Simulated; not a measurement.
**Au/LiH/Au: the effect of an inserted layer**

The clean Au/LiH/Au junction against two with a changed interface. Both electrodes are Au fcc(111); the barrier is LiH rock salt(111) (Li and Li faces). In the first transport cell, after relaxation, the nearest pair of electrode and barrier is Au–Li at 2.46 Å, along the normal, at the lower face and Au–Li at 2.46 Å, along the normal, at the upper one. Added layers are forced onto the same net, whatever their own spacing. All share a net of side 2.942 Å, which strains the lower electrode by +0.0 % and the barrier by +3.8 %, against typed lattice constants near PBE's. The first steps treat the bulk electrodes alone.

Method: PBE DFT, plane waves, PAW files, in the first sound run; inputs show where later runs differ.

## Step 1: The starting structure

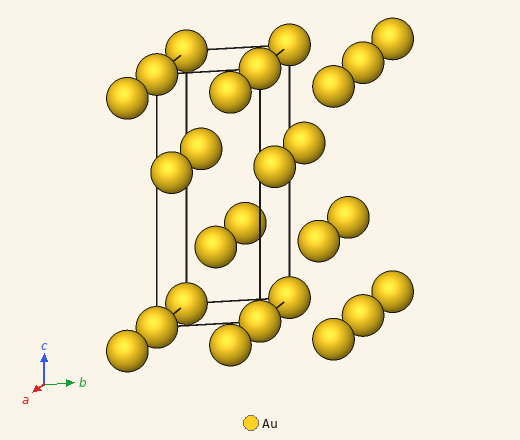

The cell as given, slightly off an axis (gold yellow). 2×2×1 cells are drawn. Some periodic images of atoms are drawn too.

## Step 2: Layer spacing of the electrode

The electrode is held to the junction's net and relaxed along the normal; its spacing is used for the ideal lead layers.

Contents of input.yaml:

```yaml
crystal:
  lattice:
    - [2.942, 0.0, 0.0]
    - [-1.471, 2.5478467379, 0.0]
    - [0.0, 0.0, 7.2045841348]
  atoms:
    - { symbol: Au, position: [0.0, 0.0, 0.0] }
    - { symbol: Au, position: [0.3333333333, 0.6666666667, 0.3333333333] }
    - { symbol: Au, position: [0.6666666667, 0.3333333333, 0.6666666667] }
kpoints:
  mp_grid: { grid: [18, 18, 4] }
scf:
  occupations: { method: fermi_dirac, width: 0.1 }
  max_iter: 150
hamiltonian:
  xc: pbe
relax:
  f_tol: 0.01
  max_steps: 40
  cell: { fix: [a, b, angles] }
```

The run is started by

```bash
$ dft run input.yaml --threads 4 --pin off --max-ram 10240MiB --backend cpu --events-out ev --progress --plain --runs-dir out
```

Numbers of over 12 decimals in the logs are rounded to 6 here.

Log:

```text
Engine: dft, aarch64-unknown-linux-gnu
Pseudopotentials: kind: paw
Pseudopotential: Au, paw, valence charge 19, recommended cutoff 420 eV (normal), Au.paw
Functional definition: PBE
  parameter kappa = 0.804
  parameter beta = 0.066725
  exchange = pbe_x(kappa = kappa, mu = beta*pi^2/3)
  correlation = pbe_c(beta = beta)
Crystal: 3 atoms, lattice volume = 54.004 Å³
Basis set: ecut = 420 eV, 1033 PW (Γ), exchange–correlation on 40×40×100 points (8 copies of the dense FFT grid, shifted against one another)
Bands: 35, of which v1, the nominal top of the filled ones, is band 29 counted from 1 (28 counted from 0)
Symmetry: 36 space group operations
Space group: R-3m (ITA 166), of the structure as read, at distance tolerance 3.8e-5 Å
k-points: 138 of 1296
Non-local potential: Au, projectors of the file, l = 0: 3, l = 1: 2, l = 2: 2, l = 3: 1
PAW form: soft (Blöchl's): semilocal exchange-correlation on the pseudo side does not see the compensation charge
PAW one-centre angular grid: Au, 590 points (default); XC on 64 Gauss nodes
Initial density: superposition of atomic densities (neutral atoms: chi_scale 0, normalization atom), corrected by the library's trained network
Initial wavefunctions: pseudopotential atomic-orbital guess
Functional: x = pbe(κ = 0.804, μ = 0.219515), c = pbe(β = 0.066725)
SCF iter   1: F=—  HF=-39447.993612 eV  |F-HF|=—  |Δ(HF+E_count)|=         —  Δρ=1.45e-3  dr2=1.81e-4  ethr=1.77e-3  ⟨swp⟩=5.6  Hψ=16505  notcnv=0  defer=34
preconditioner: auto → Kerker (q_TF=auto, 2.753 Å⁻¹)  [metal: Δε(μ)=0.048 eV  Ē_g=10.942 eV  σ=0.100 eV  W_gap=0.12  n_scr=24 (ndim 8)  ℏωp=29.0 eV  f_vac=0.000  D(μ)=0.92/eV (n_scr^D=4)]
SCF iter   2: F=—  HF=-39447.995765 eV  |F-HF|=—  |Δ(HF+E_count)|=   2.15e-3  Δρ=8.27e-4  dr2=6.96e-5  ethr=3.18e-7  ⟨swp⟩=3.0  Hψ=11294  notcnv=0  defer=41
SCF iter   3: F=—  HF=-39447.996017 eV  |F-HF|=—  |Δ(HF+E_count)|=   2.52e-4  Δρ=6.64e-5  dr2=1.60e-6  ethr=1.22e-7  ⟨swp⟩=2.0  Hψ=6985  notcnv=0  defer=41
SCF iter   4: F=—  HF=-39447.996017 eV  |F-HF|=—  |Δ(HF+E_count)|=   2.50e-7  Δρ=2.92e-5  dr2=3.46e-7  ethr=2.80e-9  ⟨swp⟩=2.0  Hψ=7007  notcnv=0  defer=41
iter 5 did not close the SCF: its close was put off for the readings that it lacked (scf_convergence_deferred on its scf_iter line)
SCF iter   5: F=-39447.996017 eV  HF=-39447.996017 eV  |F-HF|=5.33e-9  |Δ(HF+E_count)|=   1.21e-7  Δρ=7.01e-6  dr2=2.07e-8  ethr=6.07e-10  ⟨swp⟩=1.0  Hψ=4683  notcnv=0  defer=41
SCF iter   6: F=-39447.996017 eV  HF=-39447.996017 eV  |F-HF|=4.80e-10  |Δ(HF+E_count)|=   6.16e-9  Δρ=1.08e-6  dr2=2.24e-10  ethr=3.63e-11  ⟨swp⟩=2.0  Hψ=13858  notcnv=0
SCF 1 converged in 6 iterations: F = -39447.996017 eV  dr2 = 2.24e-10
  greatest PAW one-centre occupation: 1.000 electrons in one spin orbital (limit 2), on the Au atom at site 2 (counted from 0), in its partial waves of l = 0
relax step   1: F+E_penalty+E_count = -39447.99601729 eV  Δ(F+E_penalty+E_count) = +0.000e0 eV  max|allowed force component| = 2.485e-27 eV/Å  Δτ_max = 0.0000 Å  P = -0.194 GPa  Ω = 54.004 Å³  fix = [a, b, alpha, beta, gamma]  reactions: a -0.085, b -0.085 GPa  (6 SCF iters, dr2 threshold 1.00e-7 eV, accepted)
Crystal: 3 atoms, lattice volume = 53.800 Å³
Basis set: ecut = 420 eV, 1031 PW (Γ), exchange–correlation on 40×40×100 points (8 copies of the dense FFT grid, shifted against one another)
Initial density: handed on by an earlier stage of this run
Initial wavefunctions: those handed on with the density
iter 1 solved again at ethr=2.53e-7 eV; its pass at ethr=3.10e-3 eV (dr2=1.44e-4 eV) is discarded
SCF iter   1: F=—  HF=-39447.996197 eV  |F-HF|=—  |Δ(HF+E_count)|=         —  Δρ=3.74e-4  dr2=5.05e-5  ethr=2.53e-7  ⟨swp⟩=2.6  Hψ=21127  notcnv=0
preconditioner: auto → Kerker (q_TF=auto, 2.755 Å⁻¹)  [metal: Δε(μ)=0.040 eV  Ē_g=10.968 eV  σ=0.100 eV  W_gap=0.10  n_scr=24 (ndim 8)  ℏωp=29.1 eV  f_vac=0.000  D(μ)=0.91/eV (n_scr^D=2)]
SCF iter   2: F=—  HF=-39447.996187 eV  |F-HF|=—  |Δ(HF+E_count)|=   9.47e-6  Δρ=2.06e-4  dr2=1.32e-5  ethr=8.86e-8  ⟨swp⟩=1.9  Hψ=6602  notcnv=0
SCF iter   3: F=—  HF=-39447.996185 eV  |F-HF|=—  |Δ(HF+E_count)|=   2.19e-6  Δρ=3.36e-5  dr2=3.40e-7  ethr=2.32e-8  ⟨swp⟩=2.5  Hψ=6965  notcnv=0
SCF iter   4: F=-39447.996185 eV  HF=-39447.996185 eV  |F-HF|=8.70e-9  |Δ(HF+E_count)|=   1.25e-7  Δρ=7.87e-6  dr2=1.65e-8  ethr=5.26e-10  ⟨swp⟩=3.7  Hψ=14297  notcnv=0
SCF 2 converged in 4 iterations: F = -39447.996185 eV  dr2 = 1.65e-8
relax step   2: F+E_penalty+E_count = -39447.99618514 eV  Δ(F+E_penalty+E_count) = -1.678e-4 eV  max|allowed force component| = 1.055e-26 eV/Å  Δτ_max = 0.0000 Å  P = +0.338 GPa  Ω = 53.800 Å³  energy of the carried Pulay correction = +6.776e-5 eV  fix = [a, b, alpha, beta, gamma]  reactions: a +0.377, b +0.377 GPa  (4 SCF iters, dr2 threshold 3.00e-7 eV, accepted)
Crystal: 3 atoms, lattice volume = 53.879 Å³
iter 1 solved again at ethr=3.67e-8 eV; its pass at ethr=3.10e-3 eV (dr2=2.09e-5 eV) is discarded
SCF iter   1: F=—  HF=-39447.996223 eV  |F-HF|=—  |Δ(HF+E_count)|=         —  Δρ=1.46e-4  dr2=7.58e-6  ethr=3.67e-8  ⟨swp⟩=2.6  Hψ=20689  notcnv=0
preconditioner: auto → Kerker (q_TF=auto, 2.754 Å⁻¹)  [metal: Δε(μ)=0.027 eV  Ē_g=10.958 eV  σ=0.100 eV  W_gap=0.07  n_scr=24 (ndim 8)  ℏωp=29.1 eV  f_vac=0.000  D(μ)=0.91/eV (n_scr^D=2)]
SCF iter   2: F=—  HF=-39447.996222 eV  |F-HF|=—  |Δ(HF+E_count)|=   1.31e-6  Δρ=7.96e-5  dr2=1.94e-6  ethr=1.33e-8  ⟨swp⟩=1.9  Hψ=6652  notcnv=0
SCF iter   3: F=-39447.996222 eV  HF=-39447.996222 eV  |F-HF|=1.21e-8  |Δ(HF+E_count)|=   3.65e-7  Δρ=1.26e-5  dr2=4.41e-8  ethr=2.96e-10  ⟨swp⟩=2.7  Hψ=17526  notcnv=0
SCF 3 converged in 3 iterations: F = -39447.996222 eV  dr2 = 4.41e-8
relax step   3: F+E_penalty+E_count = -39447.99622168 eV  Δ(F+E_penalty+E_count) = -3.654e-5 eV  max|allowed force component| = 1.416e-26 eV/Å  Δτ_max = 0.0000 Å  P = +0.130 GPa  Ω = 53.879 Å³  energy of the carried Pulay correction = +4.155e-5 eV  fix = [a, b, alpha, beta, gamma]  reactions: a +0.197, b +0.197 GPa  (3 SCF iters, dr2 threshold 1.69e-7 eV, accepted)
Initial wavefunctions: pseudopotential atomic-orbital guess (no wavefunctions were taken with the density)
iter 1 solved again at ethr=8.71e-10 eV; its pass at ethr=3.10e-3 eV (dr2=4.97e-7 eV) is discarded
SCF iter   1: F=—  HF=-39447.996180 eV  |F-HF|=—  |Δ(HF+E_count)|=         —  Δρ=1.46e-5  dr2=4.49e-8  ethr=8.71e-10  ⟨swp⟩=4.1  Hψ=33170  notcnv=0
preconditioner: auto → Kerker (q_TF=auto, 2.754 Å⁻¹)  [metal: Δε(μ)=0.028 eV  Ē_g=10.957 eV  σ=0.100 eV  W_gap=0.07  n_scr=24 (ndim 8)  ℏωp=29.1 eV  f_vac=0.000  D(μ)=0.91/eV (n_scr^D=2)]
SCF iter   2: F=—  HF=-39447.996180 eV  |F-HF|=—  |Δ(HF+E_count)|=   5.09e-7  Δρ=9.11e-6  dr2=1.74e-8  ethr=7.88e-11  ⟨swp⟩=1.0  Hψ=4830  notcnv=0
SCF iter   3: F=—  HF=-39447.996180 eV  |F-HF|=—  |Δ(HF+E_count)|=   1.10e-8  Δρ=8.58e-7  dr2=3.20e-10  ethr=3.05e-11  ⟨swp⟩=2.5  Hψ=8609  notcnv=0
SCF iter   4: F=—  HF=-39447.996180 eV  |F-HF|=—  |Δ(HF+E_count)|=  1.46e-10  Δρ=3.82e-7  dr2=5.29e-11  ethr=1.00e-12  ⟨swp⟩=5.0  Hψ=19595  notcnv=0
SCF iter   5: F=-39447.996180 eV  HF=-39447.996180 eV  |F-HF|=7.28e-12  |Δ(HF+E_count)|=  2.91e-11  Δρ=6.62e-8  dr2=2.05e-12  ethr=1.00e-12  ⟨swp⟩=5.0  Hψ=19502  notcnv=0
SCF 4 converged in 5 iterations: F = -39447.996180 eV  dr2 = 2.05e-12
relax step   4: F+E_penalty+E_count = -39447.99617970 eV  Δ(F+E_penalty+E_count) = +4.199e-5 eV  max|allowed force component| = 3.736e-27 eV/Å  Δτ_max = 0.0000 Å  P = +0.131 GPa  Ω = 53.879 Å³  fix = [a, b, alpha, beta, gamma]  reactions: a +0.197, b +0.197 GPa  stress off target by 2.75e-3 GPa on what of the cell is left free  SCF on the basis re-selected at this cell (its energy is not comparable with the rows above)  (5 SCF iters)
basis re-selected at this cell: Δ(F+E_penalty+E_count) = +4.199e-5 eV, ΔP = +0.000 GPa vs the last step (what re-selecting the basis moved, of the pressure what is left beyond the Pulay correction that the steps carried, after the strain that the cell walked since its last selection, with what the two solves' SCF thresholds leave and, on support functions, any second-order correction that the steps lacked; it is no m [...]
SCF converged after 5 iterations
Free energy (F): -39447.996180 eV
Harris-Foulkes:  -39447.996180 eV  (|F-HF|=7.28e-12)
Internal energy: -39447.966508 eV  (E = F + TS)
E sigma→0 (E₀):  -39447.981344 eV
Entropy (-TS):   -0.029672 eV (-9.891 meV/atom)
Fermi energy:    19.230286 eV
--- Per-component energies (eV) ---
  E_band       = -688.219811
  E_kinetic    = 1812.360778
  E_local      = -5346.113218  (includes V_loc(G=0)·N_el)
  E_nonlocal   = 223.129565
  E_hartree    = 2265.749701
  E_xc         = -683.000000
  E_vxc        = -824.297410  (∫ρ·V_xc dr)
  E_paw        = -29120.256112  (= ΣΔE_a)
  E_vpaw       = -1084.803135  (= ΣTr[D̂ρ^β])
  E_aug_tail   = 0.004160  (compensation charges beyond the density's cutoff)
  E_ewald      = -8599.841382
  E_smearing   = -0.029672  (= −TS)
  E_closure    = -0.000000  (closes the sum)
  Σ components = -39447.996180   (vs F -39447.996180, Δ=0.00e0)
--- Forces (eV/Å), atoms counted from 1 ---
  atom   1  Au     0.00000000    -0.00000000     0.00000000
  atom   2  Au     0.00000000     0.00000000     0.00000000
  atom   3  Au     0.00000000     0.00000000    -0.00000000
  max |Σ_I F_I| component: 5.60e-27 eV/Å
--- Stress (GPa, compression-positive) ---
        0.197279      -0.000000       0.000000
        0.000000       0.197279       0.000000
        0.000000       0.000000      -0.002751
  P = ⅓ Tr σ = 0.1306 GPa (1.306 kbar)
--- Relaxed structure (3 steps of the walk, 3 accepted, 1 SCFs on fresh bases) ---
  F+E_penalty+E_count = -39447.99617970 eV   max|allowed force component| = 3.736e-27 eV/Å   (the final SCF, on the basis selected at the relaxed cell)
  cell:  # Å, volume = 53.8789 Å³
    - [2.942000, 0, 0]
    - [-1.471000, 2.547847, 0]
    - [0, 0, 7.187906]
  atoms:
    - { symbol: Au, position: [0, 0, 0] }
    - { symbol: Au, position: [0.333333, 0.666667, 0.333333] }
    - { symbol: Au, position: [0.666667, 0.333333, 0.666667] }
```

Run time: 6.9 s. Hardware: 4 threads of Arm Neoverse V2, shared host; peak memory 0.52 GiB.

Relaxation path:

```
step  energy less that of the first step (eV)  largest force component (eV/Å)  pressure (GPa)  volume (Å³)
   1                                   0.0000                          0.0000           -0.19        54.00
   2                                  -0.0002                          0.0000            0.34        53.80
   3                                  -0.0002                          0.0000            0.13        53.88
  4*                                  -0.0002                          0.0000            0.13        53.88
```

Relaxation steps marked * repeat the geometry before them on a plane-wave basis chosen anew for their cell, so energy and pressure can jump there.

The run keeps the 36 symmetry operations that it works with, so distortions that break them were not tested.

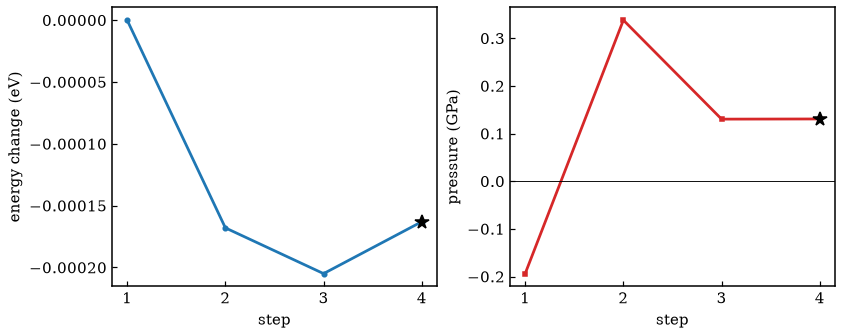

Energy and pressure along the relaxation. Stars mark steps on a basis chosen anew.

```csv
cell as run,before,after,change
a (Å),2.942,2.942,-0.0 %
b (Å),2.942,2.942,-0.0 %
c (Å),7.205,7.188,-0.2 %
volume (Å³/atom),18.00,17.96,-0.2 %
```

Final coordinates:

```xyz
3
Lattice="2.9420 0.0000 0.0000 -1.4710 2.5478 0.0000 0.0000 0.0000 7.1879" Properties=species:S:1:pos:R:3 pbc="T T T"
Au    0.0000    0.0000    0.0000
Au    0.0000    1.6986    2.3960
Au    1.4710    0.8493    4.7919
```

This step gave:

* free energy: -39447.9962 eV
* Fermi energy: 19.23 eV
* pressure: 0.1306 GPa

The cell shrank by 0.2 % in volume.

(Continued in part 2 of 6.)

[Logs are printed without paths, hosts, clocks, repeated set-up lines and the standing remarks that a program may print on its own settings, such as how far it seeks lower states.]

[Hosts, paths, dates, database ids (printed as entryN), source tags and the programs' standing remarks are cut or masked in the printed files.]
